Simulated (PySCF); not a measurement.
C$_{4}$H$_{7}$ClOSi (SMILES C/C=C(\[SiH3])C(=O)Cl)

```yaml
atoms:
  - { symbol: C, position_ang: [-1.0222, -1.6818, 0.1511] }
  - { symbol: C, position_ang: [0.3118, -1.0457, 0.0526] }
  - { symbol: C, position_ang: [0.5452, 0.2694, -0.0322] }
  - { symbol: Si, position_ang: [-0.7933, 1.6243, -0.0816] }
  - { symbol: C, position_ang: [1.8845, 0.7909, -0.1922] }
  - { symbol: O, position_ang: [2.1993, 1.8344, -0.6712] }
  - { symbol: Cl, position_ang: [3.1856, -0.2603, 0.4512] }
  - { symbol: H, position_ang: [-1.8206, -0.9486, 0.2112] }
  - { symbol: H, position_ang: [-1.1872, -2.3199, -0.7174] }
  - { symbol: H, position_ang: [-1.0534, -2.3251, 1.0305] }
  - { symbol: H, position_ang: [1.1463, -1.7386, 0.0232] }
  - { symbol: H, position_ang: [-0.1752, 2.9403, -0.0486] }
  - { symbol: H, position_ang: [-1.6399, 1.4342, 1.1019] }
  - { symbol: H, position_ang: [-1.5815, 1.4260, -1.3008] }
```

Geometry: GFN2-xTB.

Computed with PySCF, B3LYP/def2-SVPD, SCF density, gas phase.

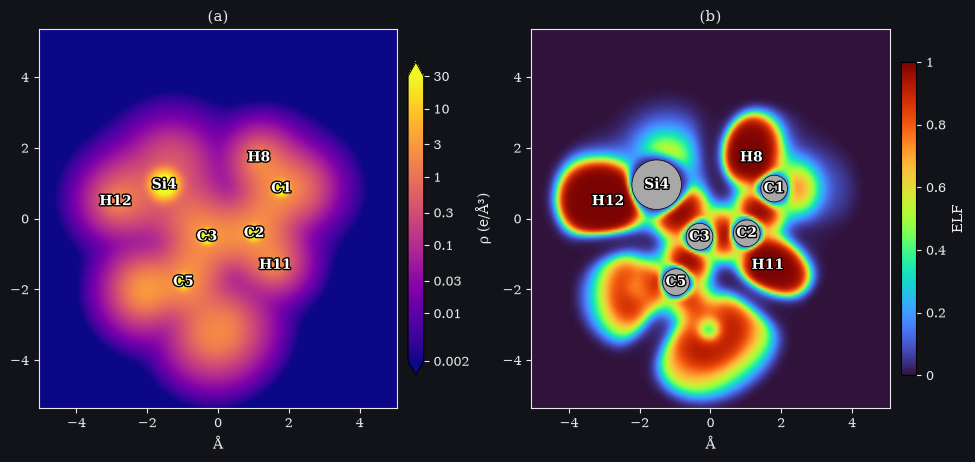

Figure 1. (a) total electron density; (b) electron localisation function on the plane of atoms C1, C2 and C3. Grey discs cover the atomic cores in the ELF map.

**Read the bonding off the picture.**

The section cuts through C, Si and H sites. C–C (1.34 Å): ρ is about 2.3 e/Å³ halfway; the ELF peaks at about 0.95 between the atoms; a multiple bond. C–Si (1.91 Å): ρ at the midpoint is about 0.91 e/Å³; the ELF peaks at about 0.95 between the atoms, as expected for a covalent bond. C–H (1.09 Å): ρ at the midpoint is about 2 e/Å³; the ELF climbs to about 1 towards the hydrogen, as it does in any bond to H; an ordinary covalent bond to hydrogen. C–C (1.45 Å): ρ is about 1.9 e/Å³ halfway; the ELF peaks at about 0.95 between the atoms; a covalent bond. Si–H (1.45 Å): ρ is about 0.82 e/Å³ halfway; the ELF climbs to about 1 towards the hydrogen. The ELF also peaks beside Cl7 and O6, away from the bonds: lone-pair regions.

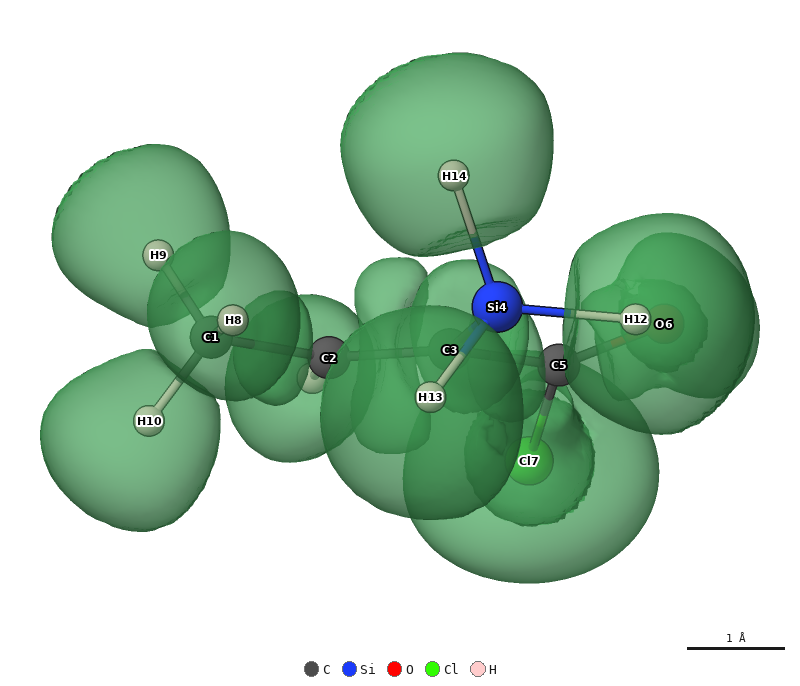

Figure 2. Isosurface of the ELF at 0.75 (green), seen from one side. Core shells and regions of very low density are left out.

**What do the ELF domains correspond to?**

The surface consists of three regions between bonded C–C atoms (shared pairs), one region between bonded C–Si atoms (shared pairs), seven regions around hydrogen nuclei, one region on Cl in which the atom's valence shell and bonds are merged and one region on O in which the atom's valence shell and bonds are merged. Along the contacts the grid gives the following. C–O (1.19 Å): the ELF peaks at about 0.85 between the atoms; a multiple bond.

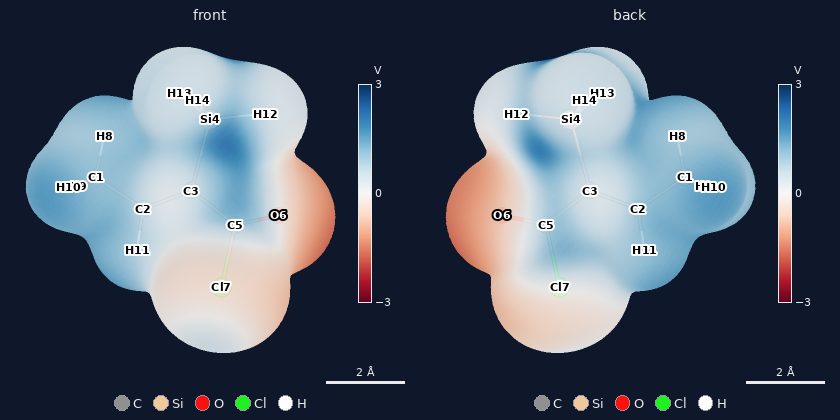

Figure 3. The molecular electrostatic potential painted on the density surface at 0.004 e/bohr³, seen from the front and from behind; the colour scale runs from red (negative) to blue (positive).

**Where is the surface potential most negative and most positive?**

The most negative region (about −1.6 V) lies over O6, the most positive (about +2.1 V) over Si4. Cl7 shows a σ-hole: about +0.5 V at the tip opposite its bond, against about −0.2 V on its flanks. O6 is a likely acceptor of a hydrogen bond.

Timing: the TDDFT B3LYP/def2-SVPD run behind this (14 atoms in its input) took 2.1 min (wall time) on one thread (processor not recorded).
